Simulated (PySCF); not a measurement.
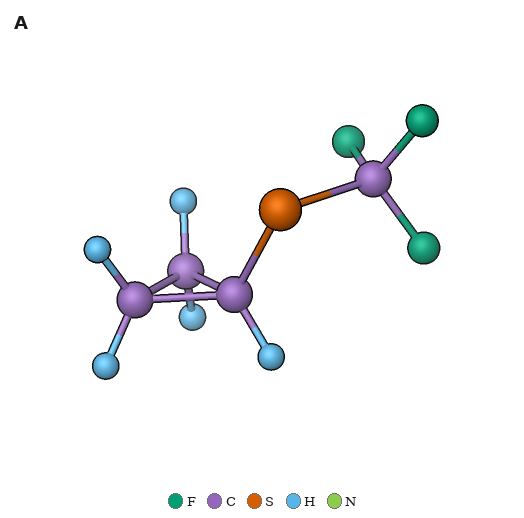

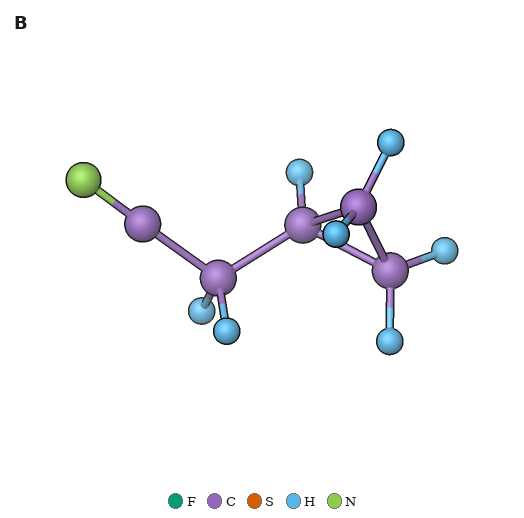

Two related species, optimised with PBE0-D3(BJ)/def2-SVP; properties computed with PySCF 2.14.0. Both: charge 0, singlet.

Identify both.

A is C4H5F3S (FC(F)(F)SC1CC1), B is C5H7N (N#CCC1CC1).

Compare them. With CAM-B3LYP/def2-SVPD: dipole moment (D), HOMO–LUMO gap (eV), HOMO energy (Kohn–Sham orbital) (eV), lowest vertical singlet excitation (eV), mean static polarisability (bohr³).

```json
{"quantity": "dipole moment (D)", "A": "2.66", "B": "4.21"}
{"quantity": "HOMO–LUMO gap (eV)", "A": "9.83", "B": "11.31"}
{"quantity": "HOMO energy (Kohn–Sham orbital) (eV)", "A": "−8.87", "B": "−10.19"}
{"quantity": "lowest vertical singlet excitation (eV)", "A": "5.75", "B": "7.65"}
{"quantity": "mean static polarisability (bohr³)", "A": "68.6", "B": "60.5"}
```

Each is one conformer, and no frequency run is at hand to confirm it as a minimum.

Time and hardware: 4 timed runs behind this (inputs of 13 atoms) took 37 to 56 s of wall time each, on one thread of Intel Xeon Platinum 8259CL or Intel Xeon Platinum 8488C. The hosts were shared, so the times are rough.
